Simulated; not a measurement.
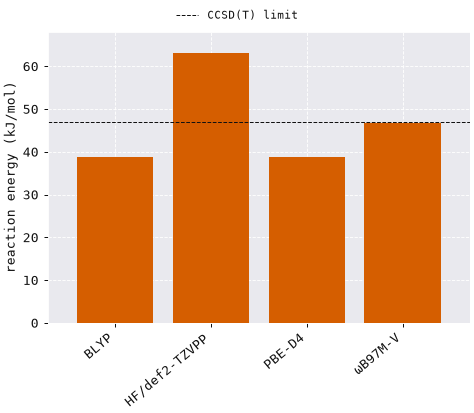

Electronic reaction energy of CH₃F₂NO (NC(O)(F)F) + HCl (Cl) → CHClF₂O (OC(F)(F)Cl) + NH₃ (N) (SMILES in brackets) at several levels (functionals in def2-TZVPP unless a basis is named), isolated molecules at PBE0-D4 triple-zeta geometries, minima by their frequencies, no zero-point or thermal terms. The line is frozen-core CCSD(T) at the basis limit (MP2 extrapolated from triple and quadruple zeta, plus CCSD(T) less MP2 in a smaller set). No dispersion term is added to BLYP. The limit lies 4.3 kJ/mol from CCSD(T)/def2-TZVPP, so the line itself is uncertain by a part of that.

### What do zero-point energy and temperature add?

Zero-point change 2.3 kJ/mol; at 298.15 K and 1 bar the CCSD(T) limit plus thermal terms gives an enthalpy of reaction of 49.8 and a free energy of 48.0 kJ/mol (harmonic PBE0-D4 modes, ideal gas).

### Give the values.

| level | kJ/mol | less CCSD(T) limit |
| --- | --- | --- |
| BLYP | 38.8 | −8.2 |
| HF/def2-TZVPP | 63.1 | 16.1 |
| PBE-D4 | 38.7 | −8.3 |
| ωB97M-V | 46.9 | −0.2 |
| CCSD(T) limit | 47.0 | 0.0 |
